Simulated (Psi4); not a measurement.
# C2H3O+ (SMILES CC#[O+]): levels of theory compared

We compute a comparison of 6 runs (HF/STO-3G, HF/3-21G, HF-D3M(BJ)/cc-pVTZ, PBE0/def2-SVP, UDSD-PBEPBE/ANO0, B2PLYP/6-31+G*) of C2H3O+. 

The results are computed with Psi4 1.11.

2 further runs of the same task are left out: 2 set aside as unsound or not needed.

## (1) Starting point

C2H3O+: 6 atoms, total charge +1, spin state singlet. As SMILES, `CC#[O+]`. The shape is that of a PBE0-D4/def2-TZVP optimisation.

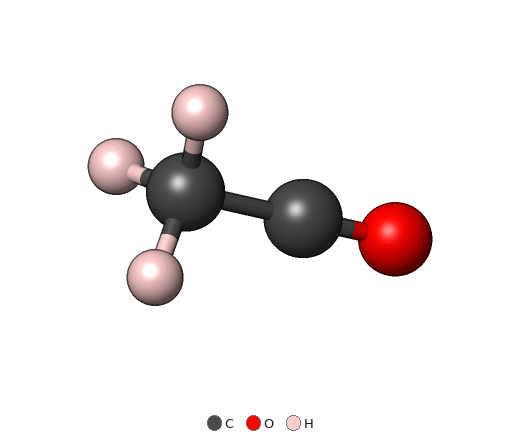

Viewed from a chosen angle; carbon dark grey, oxygen red, hydrogen pink.

## (2) Energy and gradient at HF/STO-3G (run 1)

Contents of c2h3o.py:

```python
import psi4

psi4.set_memory(1600000000)
psi4.set_num_threads(1)
psi4.core.set_output_file('c2h3o.out', False)

mol = psi4.geometry("""
1 1
C     -0.321600     0.308400    -0.192600
C      0.617700    -0.592600     0.370000
O      1.353900    -1.298000     0.810700
H     -0.073700     0.447100    -1.253200
H     -1.324100    -0.126000    -0.083500
H     -0.252100     1.261200     0.348500
units angstrom
symmetry c1
no_reorient
no_com
""")

psi4.set_options({
    'basis': 'STO-3G',
    'puream': True,
    'e_convergence': 1e-09,
    'd_convergence': 1e-08,
    'scf_type': 'pk',
})

E = psi4.gradient("scf")
print('gradient / Eh bohr^-1')
print(E.np.round(6))
for k, v in sorted(psi4.core.scalar_variables().items()):
    print(f'{k:45s} {v:18.10f}')
```

Launch:

```
python c2h3o.py
```

c2h3o.out:

```text
[...]
  Running in c1 symmetry.
[...]
  Nuclear repulsion =   64.708135160100070
[...]
  Multiplicity = 1
[...]
  Nalpha       = 11
  Nbeta        = 11
[...]
    Number of basis functions: 18
[...]
   @RHF iter   1:  -150.03139856018132   -1.51096e+00   2.32079e-02 ADIIS/DIIS
[...]
   @RHF iter  10:  -150.13693193947663    8.52651e-14   1.83479e-09 DIIS
[...]
    Orbital Energies [Eh]
    ---------------------
    Doubly Occupied:
       1A    -20.894993     2A    -11.626105     3A    -11.408627
       4A     -1.852537     5A     -1.333716     6A     -1.039365
       7A     -0.959378     8A     -0.959374     9A     -0.933729
      10A     -0.826005    11A     -0.825985
[...]
  @RHF Final Energy:  -150.13693193947663
   => Energetics <=
    Nuclear Repulsion Energy =             64.7081351601000705
    One-Electron Energy =                -324.3705040336955676
    Two-Electron Energy =                 109.5254369341188578
    Total Energy =                       -150.1369319394766251
[...]
 Multipole Moments:
 ------------------------------------------------------------------------------------
     Multipole            Electronic (a.u.)      Nuclear  (a.u.)        Total (a.u.)
 ------------------------------------------------------------------------------------
 L = 1.  Multiply by 2.5417464519 to convert [e a0] to [Debye]
 Dipole X            :        -20.2831113           20.7074299            0.4243186
 Dipole Y            :         19.4479535          -19.8551634           -0.4072099
 Dipole Z            :        -12.1458354           12.4000049            0.2541695
 Magnitude           :                                                    0.6406781
[...]
  -Total Gradient:
     Atom            X                  Y                   Z
    ------   -----------------  -----------------  -----------------
       1        0.041120150328    -0.039326390211     0.024625261022
       2        0.024521962729    -0.023539056134     0.014693816504
       3       -0.068737219461     0.065907854664    -0.041162075685
       4        0.001187738262    -0.001021449816     0.000328645275
       5        0.000776056979    -0.001218296359     0.000701915869
       6        0.001131311163    -0.000802662145     0.000812437014
[...]
```

Standard output:

```text
gradient / Eh bohr^-1
[[ 0.04112  -0.039326  0.024625]
 [ 0.024522 -0.023539  0.014694]
 [-0.068737  0.065908 -0.041162]
 [ 0.001188 -0.001021  0.000329]
 [ 0.000776 -0.001218  0.000702]
 [ 0.001131 -0.000803  0.000812]]
CURRENT ENERGY                                   -150.1369319395
CURRENT REFERENCE ENERGY                         -150.1369319395
DD SOLVATION ENERGY                                 0.0000000000
HF KINETIC ENERGY                                 147.4795585350
HF POTENTIAL ENERGY                              -297.6164904745
HF TOTAL ENERGY                                  -150.1369319395
HF VIRIAL RATIO                                     2.0180185880
NUCLEAR REPULSION ENERGY                           64.7081351601
ONE-ELECTRON ENERGY                              -324.3705040337
PCM POLARIZATION ENERGY                             0.0000000000
PE ENERGY                                           0.0000000000
SCF ITERATION ENERGY                             -150.1369319395
SCF ITERATIONS                                     10.0000000000
SCF TOTAL ENERGY                                 -150.1369319395
TWO-ELECTRON ENERGY                               109.5254369341
```

It took 1 s on 1 thread of AMD EPYC 9R45 (Zen 5), shared host; peak memory 0.18 GiB.

## (3) Energy and forces at HF/3-21G (run 2)

Contents of c2h3o.json:

```json
{
  "schema_name": "qcschema_input",
  "schema_version": 1,
  "molecule": {
    "schema_name": "qcschema_molecule",
    "schema_version": 2,
    "symbols": ["C", "C", "O", "H", "H", "H"],
    "geometry": [-0.60773592, 0.58279154, -0.36396125, 1.16728383, -1.1198517, 0.69919867, 2.5585002, -2.45286451, 1.53200097, -0.13927282, 0.84489655, -2.36820478, -2.50218636, -0.23810549, -0.15779213, -0.47639996, 2.38332259, 0.65856955],
    "molecular_charge": 1,
    "molecular_multiplicity": 1,
    "fix_symmetry": "c1",
    "fix_com": true,
    "fix_orientation": true
  },
  "driver": "gradient",
  "model": {
    "method": "hf",
    "basis": "3-21G"
  },
  "keywords": {
    "reference": "rhf",
    "puream": true,
    "e_convergence": 1e-09,
    "d_convergence": 1e-08,
    "scf_type": "pk",
    "scf_properties": ["DIPOLE", "LOWDIN_CHARGES", "MULLIKEN_CHARGES"]
  }
}
```

Launch:

```
psi4 --qcschema c2h3o.json -n 1 --memory 1600MB
```

stdout:

```text
[...]
  Running in c1 symmetry.
[...]
  Nuclear repulsion =   64.708135197237624
[...]
  Multiplicity = 1
[...]
  Nalpha       = 11
  Nbeta        = 11
[...]
    Number of basis functions: 33
[...]
   @RHF iter   1:  -151.11666480491451   -2.48214e-01   1.19007e-02 DIIS/ADIIS
[...]
   @RHF iter  11:  -151.20038257283420   -4.54747e-13   1.52907e-09 DIIS
[...]
  @RHF Final Energy:  -151.20038257283420
   => Energetics <=
    Nuclear Repulsion Energy =             64.7081351972376240
    One-Electron Energy =                -325.8451716307039305
    Two-Electron Energy =                 109.9366538606320916
    Total Energy =                       -151.2003825728342008
[...]
 Multipole Moments:
 ------------------------------------------------------------------------------------
     Multipole            Electronic (a.u.)      Nuclear  (a.u.)        Total (a.u.)
 ------------------------------------------------------------------------------------
 L = 1.  Multiply by 2.5417464519 to convert [e a0] to [Debye]
 Dipole X            :        -20.5931230           20.7074299            0.1143070
 Dipole Y            :         19.7451764          -19.8551634           -0.1099870
 Dipole Z            :        -12.3314706           12.4000049            0.0685343
 Magnitude           :                                                    0.1728010
[...]
  Mulliken Charges: (a.u.)
   Center  Symbol    Alpha    Beta     Spin     Total
       1     C     3.37167  3.37167  0.00000 -0.74333
       2     C     2.57894  2.57894  0.00000  0.84212
       3     O     4.14976  4.14976  0.00000 -0.29952
       4     H     0.29988  0.29988  0.00000  0.40025
       5     H     0.29989  0.29989  0.00000  0.40023
       6     H     0.29987  0.29987  0.00000  0.40025
   Total alpha = 11.00000, Total beta = 11.00000, Total charge =  1.00000
  Lowdin Charges: (a.u.)
   Center  Symbol    Alpha    Beta     Spin     Total
[...]
  -Total Gradient:
     Atom            X                  Y                   Z
    ------   -----------------  -----------------  -----------------
       1        0.009681213480    -0.009178880550     0.005788424297
       2       -0.014462816929     0.013762283739    -0.008625879304
       3        0.001039006630    -0.000938124050     0.000603405746
       4        0.004518543883    -0.001751959167    -0.005587787390
       5       -0.004070924084    -0.005697139895     0.002439423577
       6        0.003294977020     0.003803819923     0.005382413075
[...]
```

The result, in JSON:

```text
{
 "driver": "gradient",
 "model": {
  "method": "hf",
  "basis": "3-21G"
 },
 "success": true,
 "return_result": [0.009681213479924261, -0.009178880549779944, 0.005788424296521946, -0.014462816929161515, 0.013762283739235937, -0.008625879304136885, 0.0010390066299411638, -0.0009381240496261212, 0.0006034057459737285, 0.0045185438827167745, -0.0017519591674333423, -0.005587787389573273, -0.004070924084238148, -0.005697139894896605, 0.002439423576559744, 0.0032949770202363275, 0.003803819923234808, 0.005382413075083137],
 "properties": {
  "calcinfo_nbasis": 33,
  "calcinfo_nmo": 33,
  "calcinfo_nalpha": 11,
  "calcinfo_nbeta": 11,
  "calcinfo_natom": 6,
  "nuclear_repulsion_energy": 64.70813519723762,
  "return_energy": -151.2003825728342,
  "return_gradient": [0.009681213479924261, -0.009178880549779944, 0.005788424296521946, -0.014462816929161515, 0.013762283739235937, -0.008625879304136885, 0.0010390066299411638, -0.0009381240496261212, 0.0006034057459737285, 0.0045185438827167745, -0.0017519591674333423, -0.005587787389573273, -0.004070924084238148, -0.005697139894896605, 0.002439423576559744, 0.0032949770202363275, 0.003803819923234808, 0.005382413075083137],
  "scf_one_electron_energy": -325.84517163070393,
  "scf_two_electron_energy": 109.93665386063209,
  "scf_dipole_moment": [0.11430696590702993, -0.10998701637714703, 0.06853428367415582],
  "scf_total_energy": -151.2003825728342,
  "scf_total_gradient": [0.009681213479924261, -0.009178880549779944, 0.005788424296521946, -0.014462816929161515, 0.013762283739235937, -0.008625879304136885, 0.0010390066299411638, -0.0009381240496261212, 0.0006034057459737285, 0.0045185438827167745, -0.0017519591674333423, -0.005587787389573273, -0.004070924084238148, -0.005697139894896605, 0.002439423576559744, 0.0032949770202363275, 0.003803819923234808, 0.005382413075083137],
  "scf_iterations": 11
 }
}
```

Wall time 0.98 s (1 thread of AMD EPYC 9R45 (Zen 5), shared host); peak memory 0.18 GiB.

Run 3 isn't shown in full; the table further down has it.

## (4) A single-point energy at PBE0/def2-SVP (run 4)

Contents of c2h3o.dat:

```
memory 1.6 GB

molecule {
  1 1
  C     -0.321600     0.308400    -0.192600
  C      0.617700    -0.592600     0.370000
  O      1.353900    -1.298000     0.810700
  H     -0.073700     0.447100    -1.253200
  H     -1.324100    -0.126000    -0.083500
  H     -0.252100     1.261200     0.348500
  symmetry c1
}

set basis def2-SVP
set puream true
set e_convergence 1e-09
set d_convergence 1e-08
set scf_type pk
set dft_radial_points 99
set dft_spherical_points 590

E, wfn = energy('pbe0', return_wfn=True)
```

Launch:

```
psi4 c2h3o.dat c2h3o.out -n 1
```

c2h3o.out:

```text
[...]
  Running in c1 symmetry.
[...]
  Nuclear repulsion =   64.708135160100070
[...]
  Multiplicity = 1
[...]
  Nalpha       = 11
  Nbeta        = 11
[...]
    Number of basis functions: 57
[...]
   @RKS iter   1:  -152.53350150297248    1.15289e-02   8.35029e-03 DIIS/ADIIS
[...]
   @RKS iter  10:  -152.63294491151754   -2.84217e-13   8.01530e-10 DIIS
[...]
    Orbital Energies [Eh]
    ---------------------
    Doubly Occupied:
       1A    -19.617103     2A    -10.693578     3A    -10.549187
       4A     -1.486466     5A     -1.101645     6A     -0.853782
       7A     -0.804385     8A     -0.804381     9A     -0.793569
      10A     -0.705940    11A     -0.705926
[...]
  @RKS Final Energy:  -152.63294491151754
   => Energetics <=
    Nuclear Repulsion Energy =             64.7081351601000705
    One-Electron Energy =                -327.6195663449660742
    Two-Electron Energy =                 125.4385721966928173
    DFT Exchange-Correlation Energy =     -15.1600859233443686
    Empirical Dispersion Energy =           0.0000000000000000
    VV10 Nonlocal Energy =                  0.0000000000000000
    Total Energy =                       -152.6329449115175407
[...]
 Multipole Moments:
 ------------------------------------------------------------------------------------
     Multipole            Electronic (a.u.)      Nuclear  (a.u.)        Total (a.u.)
 ------------------------------------------------------------------------------------
 L = 1.  Multiply by 2.5417464519 to convert [e a0] to [Debye]
 Dipole X            :          2.2177855           -3.0822134           -0.8644278
 Dipole Y            :         -2.1271099            2.9556645            0.8285546
 Dipole Z            :          1.3283132           -1.8458973           -0.5175841
 Magnitude           :                                                    1.3044660
[...]
```

Wall time 5.4 s (1 thread of AMD EPYC 9R45 (Zen 5), shared host); peak memory 0.73 GiB.

Run 5 isn't shown in full; the table further down has it.

## (5) A single-point energy at B2PLYP/6-31+G(d) (density fitting for correlation, spherical functions) (run 6)

Contents of c2h3o.xyz:

```xyz
6
C2H3O
C     -0.321600     0.308400    -0.192600
C      0.617700    -0.592600     0.370000
O      1.353900    -1.298000     0.810700
H     -0.073700     0.447100    -1.253200
H     -1.324100    -0.126000    -0.083500
H     -0.252100     1.261200     0.348500
```

Contents of c2h3o_ase.py:

```python
import numpy as np
from ase.calculators.psi4 import Psi4
from ase.io import read

atoms = read('c2h3o.xyz')
calc = Psi4(atoms=atoms, method='b2plyp', basis='6-31+G*', memory='1600MB', num_threads=1, charge=1, multiplicity=1, label='psi4-calc')
calc.psi4.set_options({'puream': True, 'e_convergence': 1e-09, 'd_convergence': 1e-08, 'scf_type': 'pk', 'dft_radial_points': 99, 'dft_spherical_points': 590, 'num_frozen_docc': 3})
atoms.calc = calc

print(f'energy: {atoms.get_potential_energy():.6f} eV')
```

Launch:

```
python c2h3o_ase.py
```

psi4-calc.dat:

```text
[...]
  Running in c1 symmetry.
[...]
  Nuclear repulsion =   64.708135160100070
[...]
  Multiplicity = 1
[...]
  Nalpha       = 11
  Nbeta        = 11
[...]
    Number of basis functions: 60
[...]
   @RKS iter   1:  -152.54670937467617   -2.11429e-01   7.33433e-03 ADIIS/DIIS
[...]
   @RKS iter  10:  -152.63131469774856   -1.36424e-12   3.87649e-09 DIIS
[...]
    Orbital Energies [Eh]
    ---------------------
    Doubly Occupied:
       1A    -20.159411     2A    -11.101758     3A    -10.932200
       4A     -1.623851     5A     -1.199663     6A     -0.937681
       7A     -0.860385     8A     -0.860380     9A     -0.858289
      10A     -0.758437    11A     -0.758421
[...]
  @RKS Final Energy:  -152.63131469774856
   => Energetics <=
    Nuclear Repulsion Energy =             64.7081351601000705
    One-Electron Energy =                -327.6280306008343928
    Two-Electron Energy =                 119.9448068819802415
    DFT Exchange-Correlation Energy =      -9.6562261389945085
    Empirical Dispersion Energy =           0.0000000000000000
    VV10 Nonlocal Energy =                  0.0000000000000000
    Total Energy =                       -152.6313146977485644
[...]
 Multipole Moments:
 ------------------------------------------------------------------------------------
     Multipole            Electronic (a.u.)      Nuclear  (a.u.)        Total (a.u.)
 ------------------------------------------------------------------------------------
 L = 1.  Multiply by 2.5417464519 to convert [e a0] to [Debye]
 Dipole X            :          2.2137965           -3.0822134           -0.8684168
 Dipole Y            :         -2.1233123            2.9556645            0.8323522
 Dipole Z            :          1.3259378           -1.8458973           -0.5199595
 Magnitude           :                                                    1.3104640
[...]
```

The script printed:

```text
energy: -4157.117608 eV
```

Wall time 4.8 s (1 thread of AMD EPYC 9R45 (Zen 5), shared host); peak memory 0.82 GiB.

## (6) The series

```
run                                                                  level        task  integrals  energy (Eh)  HOMO energy (eV)  LUMO energy (eV)  HOMO–LUMO gap (eV)  wall time
  1                                                              HF/STO-3G    gradient         pk  -150.136932            -22.48             -2.29               20.19        1 s
  2                                                               HF/3-21G    gradient         pk  -151.200383            -23.03             -3.90               19.13     0.98 s
  3                                   HF-D3M(BJ)/cc-pVTZ (density fitting)  properties         df  -152.161070            -22.98             -3.65               19.33      4.8 s
  4                                                          PBE0/def2-SVP      energy         pk  -152.632945            -19.21             -8.30               10.91      5.4 s
  5    UDSD-PBEPBE/ANO0 (density fitting, density fitting for correlation)      energy         df  -152.686606            -21.78             -5.56               16.23      5.1 s
  6  B2PLYP/6-31+G* (density fitting for correlation, spherical functions)      energy         pk  -152.771256            -20.64             -6.62               14.02      4.8 s
```

## (7) What came out

```
                                  quantity          value
                       run 6: total energy  -152.77126 Eh
  run 6: HOMO energy (SCF part's orbitals)      -20.64 eV
  run 6: LUMO energy (SCF part's orbitals)       -6.62 eV
run 6: HOMO–LUMO gap (SCF part's orbitals)       14.02 eV
```

What this shows: The HOMO–LUMO gap runs from 10.91 eV (PBE0/def2-SVP) to 20.19 eV (HF/STO-3G). The two ends differ in method and basis. Totals of different functionals can't be ranked against each other. In run 1 the basis is minimal, so the values are rough. All runs together took 22 s, the longest 5.4 s.
